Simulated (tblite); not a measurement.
## Run report: CH₄ClOSn, polarizability calculation

The run: polarizability calculation of CH₄ClOSn, multiplicity 2. Method and program: GFN1-xTB, U-SCC (tblite 0.8.0).

The geometry comes from this level: GFN2-xTB.

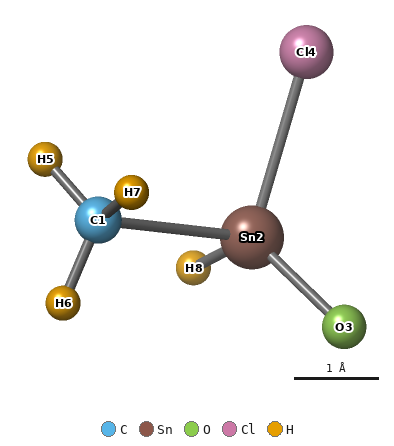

*The structure as given in the input (ball-and-stick view, seen at a tilt; atoms are numbered from 1 in the order of the input). Sticks mark near contacts.*

Bond lengths as drawn: Cl–Sn 2.31 Å, C–H 1.08 Å, C–Sn 2.32 Å, H–Sn 1.71 Å and O–Sn 1.78 Å.

## Input (calc.py)
```python
import json
import numpy as np
from tblite.interface import Calculator
from tblite.library import ffi
from tblite.interface import symbols_to_numbers

symbols = list(map(str, np.loadtxt("start.xyz", skiprows=2, usecols=0, dtype=str, ndmin=1)))
numbers = np.array(symbols_to_numbers(symbols))
positions = np.loadtxt("start.xyz", skiprows=2, usecols=(1, 2, 3), ndmin=2) / 0.52917721

def dipole(field):
    tb = Calculator("GFN1-xTB", numbers, positions, charge=0, uhf=1)
    tb.set("verbosity", 0)
    tb.set("accuracy", 0.01)
    tb.add("spin-polarization", 1.0)
    tb.add("electric-field", ffi.new("double[3]", list(field)))
    return tb.singlepoint()

F = 0.001  # field step, atomic units
res = dipole([0.0, 0.0, 0.0])
alpha = np.array([(dipole(F * v).get('dipole') - dipole(-F * v).get('dipole')) / (2 * F) for v in np.eye(3)])
print(f"E = {res.get('energy'):.8f} Eh")
print("polarizability tensor (bohr^3)")
for row in alpha:
    print("".join(f"{v:12.4f}" for v in row))
w = np.linalg.eigvalsh((alpha + alpha.T) / 2)
print("principal values", np.round(w, 3), " isotropic %.3f" % w.mean())
out = {k: np.asarray(res.get(k)).tolist() for k in ("energy", "gradient", "charges", "dipole", "orbital-energies", "orbital-occupations")}
out.update(symbols=symbols, positions=(positions * 0.529177210903).tolist(), alpha=alpha.tolist())
json.dump(out, open("results.json", "w"))
```

## File start.xyz
```
8

C     -0.344510     1.147260    -0.086130
Sn     0.405330    -1.014910     0.270510
O      2.176560    -0.850180     0.333170
Cl    -0.369070    -1.946270    -1.695130
H     -1.409010     1.054040    -0.230420
H     -0.066900     1.680170     0.810310
H      0.184550     1.488470    -0.962820
H     -0.576950    -1.558580     1.560520
```

Machine: 1 thread of Intel Xeon @ 2.50GHz (Skylake/Cascade Lake), 189 GiB of memory available, shared host.

Launched with:
```bash
python calc.py
```

## Output
```
E = -15.61490629 Eh
polarizability tensor (bohr^3)
     84.4282      0.8270     10.6061
      0.8434     95.6234     20.4195
     10.6046     20.4063    102.2608
principal values [ 73.897  86.749 121.667]  isotropic 94.104
```

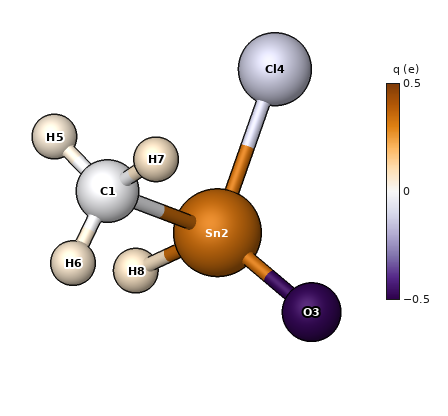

*Mulliken charges, as the colour of each atom (ball-and-stick view, seen at a tilt; atoms are numbered from 1 in the order of the input).*

By element: C −0.02, Sn +0.36, O −0.48, Cl −0.12 and H +0.05 to +0.07 e.

## Results in brief

- outcome: converged
- total energy: −15.614906 hartree
- basis functions: 34
- largest force: 0.625 eV/Å
- dipole moment: 7.23 D
- wall time: 0.56 s
- peak memory: 0.068 GiB
